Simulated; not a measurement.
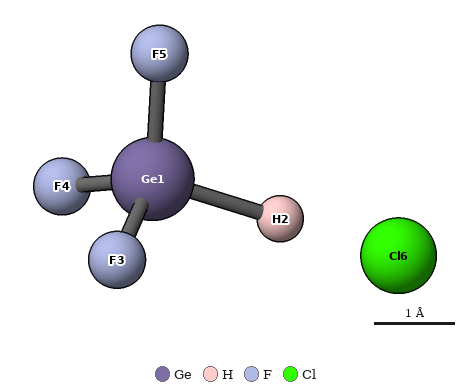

Fig. 1: The input geometry (ball-and-stick view, seen at a tilt; atoms are numbered from 1 in the order of the input). Sticks mark near contacts. Bond lengths as drawn: F–Ge 1.68 Å and Ge–H 1.80 Å.

**Run report: GeHClF3, geometry relaxation**

GeHClF3, multiplicity 2, computed with UKS BLYP-D4/def2-SVP.

The input holds or restrains some coordinates. It belongs to a series of runs on one base structure; here: pulled along the bonds that form and break, towards end B. Figures and captions count atoms from 1; the log counts them from 0 in places.

Input file:
```yaml
crystal:
  periodic: [false, false, false]
  atoms:
    - { symbol: Ge, position_ang: [0.0, 0.0, 0.0] }
    - { symbol: H, position_ang: [0.0, 0.0, 1.8] }
    - { symbol: F, position_ang: [1.5842, 0.0, -0.5594] }
    - { symbol: F, position_ang: [-0.7913, 1.3709, -0.5594] }
    - { symbol: F, position_ang: [-0.7913, -1.3709, -0.5594] }
    - { symbol: Cl, position_ang: [0.0, 0.0, 3.47] }
magnetization:
  spin_polarized: true
  initial_magnetization: 1
basis:
  gaussian: { orbitals: def2-SVP }
hamiltonian:
  xc: blyp
  dispersion: d4
relax:
  f_tol: 0.15
  max_steps: 25
  restrain:
    - { distance: [1, 5], at: 1.37, k: 30.0 }
    - { distance: [0, 1], at: 2.75, k: 30.0 }
```

Machine: 4 threads of Intel Xeon (Sapphire Rapids), 32 GiB of memory available, shared host.

Command:
```bash
dft run input.yaml --threads 4 --pin off --max-ram 5120MiB --backend cpu --events-out ev --progress --plain --runs-dir out
```

Output:
```
The last accepted step is kept in [file] (removed where the run ends without a failure and the disk answers)
Engine: dft, x86_64-unknown-linux-gnu
Functional definition: BLYP
  parameter beta = 0.0042
  parameter a = 0.04918
  parameter b = 0.132
  parameter c = 0.2533
  parameter d = 0.349
  exchange = b88_x(beta = beta)
  correlation = lyp_c(a = a, b = b, c = c, d = d)
1048 factors; their error is unknown
mean field evaluation 1: about -77186.6773 eV, gradient 4.3e1 eV
mean field evaluation 2: about -77161.0843 eV, gradient 1.0e2 eV
mean field evaluation 4: about -77192.1295 eV, gradient 4.7e0 eV
mean field evaluation 8: about -77192.1771 eV, gradient 6.7e-2 eV
mean field evaluation 16: about -77192.1771 eV, gradient 5.4e-5 eV
mean field evaluation 32: about -77189.6156 eV, gradient 1.2e1 eV
mean field -77192.17713481 eV, -2836.7601869674 hartree, gradient 9.5e-6 eV, S^2 0.752027; 6 other end points of the search recorded, 0 dependent functions left out
the calculation of the forces begins
reference -77192.17742397 eV, -2836.7601975938 hartree; 39, 38 occupied and 58, 59 virtual orbitals, 1048 factors
relax step   1: F+E_penalty+E_count = -77192.41664194 eV  Δ(F+E_penalty+E_count) = +0.000e0 eV  max|allowed force component| = 3.167e0 eV/Å  E_restraint = 14.88750000 eV  max|allowed force component, restraints' pulls added| = 3.801e1 eV/Å  Δτ_max = 0.0000 Å  (198 SCF iters, accepted)
  distance H 1 - Cl 5 = 1.6700 Å
  distance Ge 0 - H 1 = 1.8000 Å
these checks for a lower state are left out or cut short: starts, cluster_reference, orbital_swaps, neighbouring_geometries, increment
1048 factors; their error is unknown
mean field evaluation 64: about -77192.1904 eV, gradient 4.7e-2 eV
mean field -77192.19046221 eV, -2836.7606767402 hartree, gradient 4.6e-5 eV, S^2 0.751268; 0 other end points of the search recorded, 0 dependent functions left out
the calculation of the forces begins
reference -77192.19075445 eV, -2836.7606874800 hartree; 39, 38 occupied and 58, 59 virtual orbitals, 1048 factors
relax step   2: F+E_penalty+E_count = -77192.43480796 eV  Δ(F+E_penalty+E_count) = -1.817e-2 eV  max|allowed force component| = 3.756e0 eV/Å  E_restraint = 5.99378207 eV  max|allowed force component, restraints' pulls added| = 2.277e1 eV/Å  Δτ_max = 0.1948 Å  (34 SCF iters, accepted)
  distance H 1 - Cl 5 = 1.4584 Å
  distance Ge 0 - H 1 = 2.1241 Å
these checks for a lower state are left out or cut short: starts, cluster_reference, orbital_swaps, neighbouring_geometries, increment
1048 factors; their error is unknown
mean field -77192.17546499 eV, -2836.7601256027 hartree, gradient 2.8e-5 eV, S^2 0.751001; 0 other end points of the search recorded, 0 dependent functions left out
the calculation of the forces begins
reference -77192.17576328 eV, -2836.7601365645 hartree; 39, 38 occupied and 58, 59 virtual orbitals, 1048 factors
relax step   3: F+E_penalty+E_count = -77192.40971593 eV  Δ(F+E_penalty+E_count) = +2.509e-2 eV  max|allowed force component| = 3.645e0 eV/Å  E_restraint = 1.38569483 eV  max|allowed force component, restraints' pulls added| = 5.309e0 eV/Å  Δτ_max = 0.1947 Å  (33 SCF iters, accepted)
  distance H 1 - Cl 5 = 1.2861 Å
  distance Ge 0 - H 1 = 2.4579 Å
these checks for a lower state are left out or cut short: starts, cluster_reference, orbital_swaps, neighbouring_geometries, increment
1048 factors; their error is unknown
mean field -77192.48404854 eV, -2836.7714658389 hartree, gradient 1.6e-5 eV, S^2 0.751116; 0 other end points of the search recorded, 0 dependent functions left out
the calculation of the forces begins
reference -77192.48435519 eV, -2836.7714771081 hartree; 39, 38 occupied and 58, 59 virtual orbitals, 1048 factors
relax step   4: F+E_penalty+E_count = -77192.70069166 eV  Δ(F+E_penalty+E_count) = -2.910e-1 eV  max|allowed force component| = 2.498e0 eV/Å  E_restraint = 0.13002338 eV  max|allowed force component, restraints' pulls added| = 1.188e0 eV/Å  Δτ_max = 0.1945 Å  (33 SCF iters, accepted)
  distance H 1 - Cl 5 = 1.3213 Å
  distance Ge 0 - H 1 = 2.6707 Å
these checks for a lower state are left out or cut short: starts, cluster_reference, orbital_swaps, neighbouring_geometries, increment
1048 factors; their error is unknown
mean field -77192.75362147 eV, -2836.7813724613 hartree, gradient 3.1e-5 eV, S^2 0.751201; 0 other end points of the search recorded, 0 dependent functions left out
the calculation of the forces begins
reference -77192.75392772 eV, -2836.7813837159 hartree; 39, 38 occupied and 58, 59 virtual orbitals, 1048 factors
relax step   5: F+E_penalty+E_count = -77192.96438302 eV  Δ(F+E_penalty+E_count) = -2.637e-1 eV  max|allowed force component| = 8.964e-1 eV/Å  E_restraint = 0.02817605 eV  max|allowed force component, restraints' pulls added| = 1.621e0 eV/Å  Δτ_max = 0.1969 Å  (33 SCF iters, accepted)
  distance H 1 - Cl 5 = 1.3384 Å
  distance Ge 0 - H 1 = 2.7204 Å
these checks for a lower state are left out or cut short: starts, cluster_reference, orbital_swaps, neighbouring_geometries, increment
1048 factors; their error is unknown
mean field -77192.77387472 eV, -2836.7821167547 hartree, gradient 3.5e-5 eV, S^2 0.751126; 0 other end points of the search recorded, 0 dependent functions left out
the calculation of the forces begins
reference -77192.77418255 eV, -2836.7821280673 hartree; 39, 38 occupied and 58, 59 virtual orbitals, 1048 factors
relax step   6: F+E_penalty+E_count = -77192.98403932 eV  Δ(F+E_penalty+E_count) = -1.966e-2 eV  max|allowed force component| = 9.181e-1 eV/Å  E_restraint = 0.01434108 eV  max|allowed force component, restraints' pulls added| = 1.553e-1 eV/Å  Δτ_max = 0.0242 Å  (29 SCF iters, accepted)
  distance H 1 - Cl 5 = 1.3393 Å
  distance Ge 0 - H 1 = 2.7466 Å
these checks for a lower state are left out or cut short: starts, cluster_reference, orbital_swaps, neighbouring_geometries, increment
1048 factors; their error is unknown
mean field evaluation 96: about -77192.8439 eV, gradient 6.3e-1 eV
mean field -77192.77421423 eV, -2836.7821292314 hartree, gradient 2.3e-5 eV, S^2 0.751102; 0 other end points of the search recorded, 0 dependent functions left out
the calculation of the forces begins
reference -77192.77452237 eV, -2836.7821405552 hartree; 39, 38 occupied and 58, 59 virtual orbitals, 1048 factors
relax step   7: F+E_penalty+E_count = -77192.98464490 eV  Δ(F+E_penalty+E_count) = -6.056e-4 eV  max|allowed force component| = 9.334e-1 eV/Å  E_restraint = 0.01356655 eV  max|allowed force component, restraints' pulls added| = 3.348e-2 eV/Å  Δτ_max = 0.0100 Å  (31 SCF iters, accepted)
  distance H 1 - Cl 5 = 1.3400 Å
  distance Ge 0 - H 1 = 2.7479 Å
these checks for a lower state are left out or cut short: starts, cluster_reference, orbital_swaps, neighbouring_geometries, increment
1048 factors; their error is unknown
mean field -77192.77419002 eV, -2836.7821283415 hartree, gradient 2.7e-5 eV, S^2 0.751102; 0 other end points of the search recorded, 0 dependent functions left out
the calculation of the forces begins
reference -77192.77449826 eV, -2836.7821396691 hartree; 39, 38 occupied and 58, 59 virtual orbitals, 1048 factors
relax step   8: F+E_penalty+E_count = -77192.98467161 eV  Δ(F+E_penalty+E_count) = -2.671e-5 eV  max|allowed force component| = 9.398e-1 eV/Å  E_restraint = 0.01329084 eV  max|allowed force component, restraints' pulls added| = 4.956e-2 eV/Å  Δτ_max = 0.0265 Å  (29 SCF iters, accepted)
  distance H 1 - Cl 5 = 1.3403 Å
  distance Ge 0 - H 1 = 2.7482 Å
1048 factors; their error is unknown
mean field evaluation 128: about -77185.3418 eV, gradient 1.9e1 eV
mean field evaluation 160: about -77188.4580 eV, gradient 3.6e0 eV
```

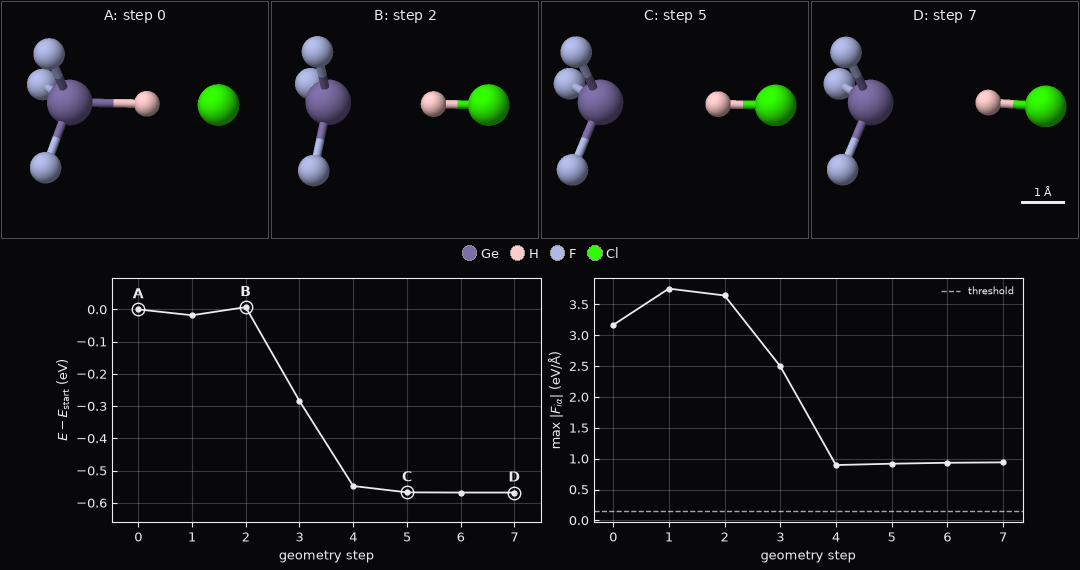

Fig. 2: Frames of the restrained relaxation (ball-and-stick view, seen at a tilt) above the curves, on which the letters mark them (the first geometry is step 0 here and step 1 in the log).

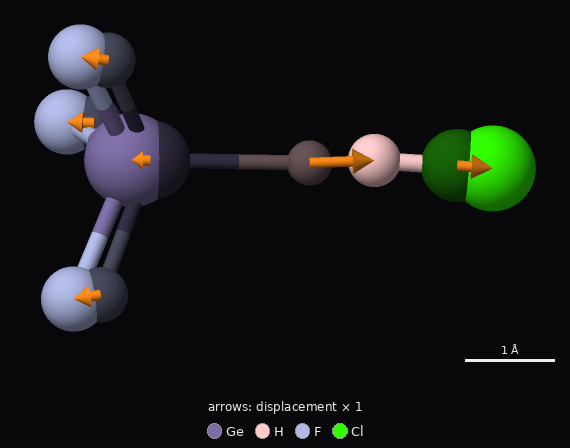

Fig. 3: Start (faint) and end (solid) with the displacements as orange arrows, at true length (ball-and-stick view, seen at a tilt). The two geometries are laid on each other by the best rigid fit. Over 7 geometry steps the energy falls by 0.568 eV. The largest force component goes from 3.2 to 0.94 eV/Å. The atom that moves furthest after the best rigid fit is H2 (0.73 Å). Largest moves by element: H 0.73 Å, Cl 0.40 Å, F 0.31 Å, Ge 0.21 Å. Distances before and after: Ge1–H2 1.800 → 2.748 Å, H2–Cl6 1.670 → 1.340 Å, Ge1–F3 1.680 → 1.758 Å. Among the angles that change: F3–Ge1–F4 109.5° → 107.1°. (Atoms are counted from 1 in the order of the input.)

```
mean field -77192.77419002 eV, -2836.7821283415 hartree, gradient 2.7e-5 eV, S^2 0.751102; 5 other end points of the search recorded, 0 dependent functions left out
the calculation of the forces begins
reference -77192.77449826 eV, -2836.7821396691 hartree; 39, 38 occupied and 58, 59 virtual orbitals, 1048 factors
Total energy: -77192.98497985 eV, -2836.7898747248 hartree
Atom 0 at     0.002541     0.000000    -0.214580 Å, force     0.004619     0.000000     0.075927 eV/Å
Atom 1 at    -0.040323    -0.000000     2.533333 Å, force     0.038688     0.000000     0.871662 eV/Å
Atom 2 at     1.636278     0.000000    -0.864165 Å, force     0.005779    -0.000000    -0.000566 eV/Å
Atom 3 at    -0.813212     1.414176    -0.867292 Å, force    -0.004249     0.007815    -0.003613 eV/Å
Atom 4 at    -0.813212    -1.414176    -0.867292 Å, force    -0.004249    -0.007815    -0.003613 eV/Å
Atom 5 at     0.029528     0.000000     3.871796 Å, force    -0.040589    -0.000000    -0.939798 eV/Å
Dipole moment:    -0.011263    -0.000000     0.067139 e Å
```

Trajectory as extended XYZ (Å, eV, eV/Å), 8 frames, from step=1 to step=8:
```
6
Properties=species:S:1:pos:R:3:forces:R:3 step=1 energy=-77192.41664
Ge    0.0000    0.0000    0.0000    0.0442   0.0000   3.1671
H     0.0000    0.0000    1.8000    0.0002   0.0000   0.5123
F     1.5842    0.0000   -0.5594    1.9727   0.0000  -0.8322
F    -0.7913    1.3709   -0.5594   -1.0085   1.7471  -0.8486
F    -0.7913   -1.3709   -0.5594   -1.0085  -1.7471  -0.8486
Cl    0.0000    0.0000    3.4700   -0.0001   0.0000  -1.1499
6
Properties=species:S:1:pos:R:3:forces:R:3 step=2 energy=-77192.43481
Ge    0.0002    0.0000   -0.1293    0.0285   0.0000   3.7564
H     0.0000    0.0000    1.9948    0.0002   0.0000   1.3450
F     1.6120    0.0000   -0.5756    2.4672   0.0000  -1.1783
F    -0.8053    1.3951   -0.5757   -1.2479   2.1614  -1.1869
F    -0.8053   -1.3951   -0.5757   -1.2479  -2.1614  -1.1869
Cl    0.0000    0.0000    3.4532   -0.0001   0.0000  -1.5492
6
Properties=species:S:1:pos:R:3:forces:R:3 step=3 energy=-77192.40972
Ge    0.0004    0.0000   -0.2683    0.0093   0.0000   3.6453
H    -0.0001    0.0000    2.1896    0.0000   0.0000  -0.9371
F     1.6541    0.0000   -0.6016    2.2278   0.0000  -1.2157
F    -0.8264    1.4317   -0.6017   -1.1186   1.9376  -1.2181
F    -0.8264   -1.4317   -0.6017   -1.1186  -1.9376  -1.2181
Cl    0.0000    0.0000    3.4756    0.0002   0.0000   0.9436
6
Properties=species:S:1:pos:R:3:forces:R:3 step=4 energy=-77192.70069
Ge    0.0005    0.0000   -0.3218    0.0015   0.0000   2.4983
H    -0.0002    0.0000    2.3489    0.0001   0.0000   0.2690
F     1.6870    0.0000   -0.7018    0.8302   0.0000  -0.8075
F    -0.8429    1.4603   -0.7018   -0.4159   0.7208  -0.8079
F    -0.8429   -1.4603   -0.7018   -0.4159  -0.7208  -0.8079
Cl    0.0000    0.0000    3.6702    0.0000   0.0000  -0.3439
6
Properties=species:S:1:pos:R:3:forces:R:3 step=5 energy=-77192.96438
Ge    0.0005    0.0000   -0.1916   -0.0001   0.0000  -0.7331
H    -0.0006    0.0000    2.5288    0.0004   0.0000   0.8363
F     1.6494    0.0000   -0.8707   -0.5225   0.0000   0.2643
F    -0.8240    1.4278   -0.8709    0.2613  -0.4515   0.2644
F    -0.8240   -1.4278   -0.8709    0.2613   0.4515   0.2644
Cl    0.0003    0.0000    3.8671   -0.0005   0.0000  -0.8964
6
Properties=species:S:1:pos:R:3:forces:R:3 step=6 energy=-77192.98404
Ge    0.0012    0.0000   -0.2159   -0.0006   0.0000  -0.0521
H    -0.0041    0.0000    2.5307    0.0034   0.0000   0.8518
F     1.6415    0.0000   -0.8652   -0.1372   0.0000   0.0397
F    -0.8196    1.4208   -0.8639    0.0689  -0.1185   0.0394
F    -0.8196   -1.4208   -0.8639    0.0689   0.1185   0.0394
Cl    0.0022    0.0000    3.8700   -0.0035   0.0000  -0.9181
6
Properties=species:S:1:pos:R:3:forces:R:3 step=7 energy=-77192.98465
Ge    0.0011    0.0000   -0.2147    0.0011   0.0000   0.0721
H    -0.0138    0.0000    2.5332    0.0131   0.0000   0.8657
F     1.6344    0.0000   -0.8657    0.0058   0.0000  -0.0009
F    -0.8151    1.4142   -0.8669   -0.0031   0.0058  -0.0018
F    -0.8151   -1.4142   -0.8669   -0.0031  -0.0058  -0.0018
Cl    0.0100    0.0000    3.8729   -0.0137   0.0000  -0.9334
6
Properties=species:S:1:pos:R:3:forces:R:3 step=8 energy=-77192.98467
Ge    0.0025    0.0000   -0.2146    0.0046   0.0000   0.0759
H    -0.0403    0.0000    2.5333    0.0387   0.0000   0.8717
F     1.6363    0.0000   -0.8642    0.0058   0.0000  -0.0006
F    -0.8132    1.4142   -0.8673   -0.0042   0.0078  -0.0036
F    -0.8132   -1.4142   -0.8673   -0.0042  -0.0078  -0.0036
Cl    0.0295    0.0000    3.8718   -0.0406   0.0000  -0.9398
```

Key numbers:

| quantity | value |
| --- | --- |
| outcome | converged under the restraints of the input |
| total energy | −77192.9850 eV |
| mean-field energy | −77192.7745 eV |
| ⟨S²⟩ | 0.751 |
| largest force (length of the vector) at the end, held atoms and coordinates included | 0.941 eV/Å |
| wall time | 11 s (CPU time 40 s) |
| peak memory | 0.23 GiB |
